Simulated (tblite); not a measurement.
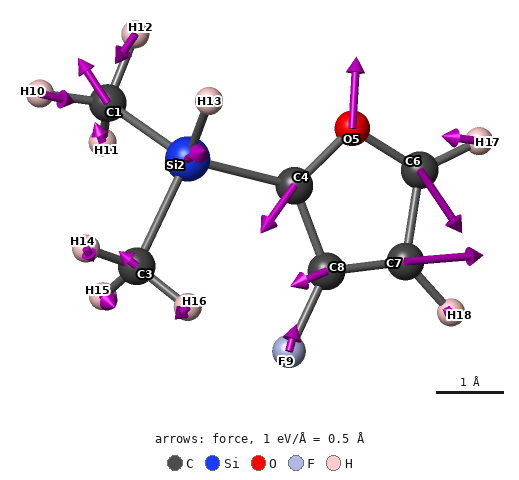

Starting geometry of C$_{6}$H$_{9}$FOSi with the computed forces as purple arrows. A ball-and-stick model, seen at a tilt.

Level of theory: GFN2-xTB geometry optimisation, gas phase (tblite 0.8.0). 

Question: What follows when this structure is relaxed?

Answer: It isn't relaxed: the largest force vector, on C7, is 2.65 eV/Å. The final displacements have little in common with the starting forces (cosine between the two patterns 0.22). Over 101 geometry steps the energy falls by 0.525 eV. The atom that moves furthest after the best rigid fit is H10 (0.39 Å). Largest moves by element: H 0.39 Å, F 0.18 Å, C 0.15 Å, O 0.11 Å, Si 0.09 Å. Among the contacts that change: C1–Si2 1.848 → 1.902 Å, C7–C8 1.363 → 1.412 Å, C4–O5 1.310 → 1.355 Å, C1–H10 1.128 → 1.086 Å. Among the angles between lasting bonds that change: O5–C6–H17 128.3° → 117.4°, Si2–C4–C8 124.8° → 134.0°, H15–C3–H16 116.0° → 107.2°.

Time and hardware: the GFN2-xTB geometry optimisation behind this (18 atoms in its input) took 2.8 s of wall time on one thread of Intel Xeon at 2.5 GHz, with a peak memory of 0.18 GiB. The host was shared, so the time is rough.
